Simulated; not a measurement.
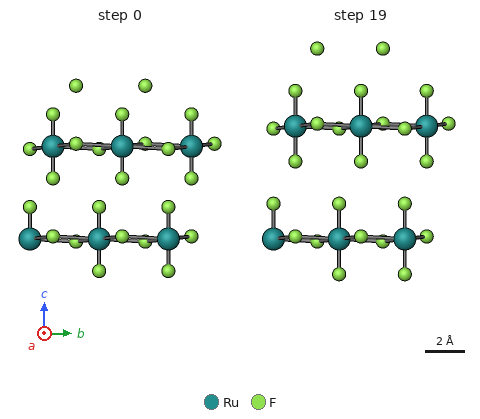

The structure of solid RuF$_{4}$ (a generated structure, set up in R-3m) (coarse preliminary run) before (left) and after (right) a relaxation, at one scale.

A ball-and-stick model of the atoms within 5.8 Å of the atom that moves most (axes of the conventional cell (3 times the calculation's cell)), seen along the a axis. Lengths and directions refer to the drawn axes.

Theory: DFT PBE, scalar-relativistic, plane waves, PAW. (plane-wave cutoff 420 eV; k-point mesh 6 × 6 × 6; occupations gaussian; smearing width 0.1 eV; collinear spin; cell and atoms relaxed; force threshold 0.04 eV/Å; at most 70 steps)

Question: What changed between the two?

Answer: After 13 accepted moves (19 points after the start) the energy has fallen by 1.495 eV per cell of the calculation. Largest force component: 8.2 eV/Å at the start, 0.0014 eV/Å at the end. The pressure goes from 15.17 to 0.07 GPa. The line search rejected the trial step at point 12 of the run. The SCF was repeated 5 times at an unchanged geometry on a basis and grid sized afresh for the cell, which shifted the energy by 32.2 meV per cell of the calculation at most. The largest moves relative to the cell, 0.19 Å, are those of F atoms. Ru stays in place. Cell: a = b 4.161 → 3.948 Å (−5.1 %), c 14.467 → 17.621 Å (+21.8 %). Volume +9.6 %. Some distances before and after: F–Ru 1.667 → 1.836 Å, F–Ru 2.406 → 2.283 Å. The space group stays R-3m (No. 166).

The PBE cell relaxation behind this (5 atoms in its input) took 2.8 min on one thread of Arm Neoverse V2, with a peak memory of 0.46 GiB. The command was `dft run input.yaml --threads 1 --pin off --max-ram 2560MiB --backend cpu --events-out ev --progress --plain --runs-dir out`. The host was shared, so the time is rough. The program was a development build.
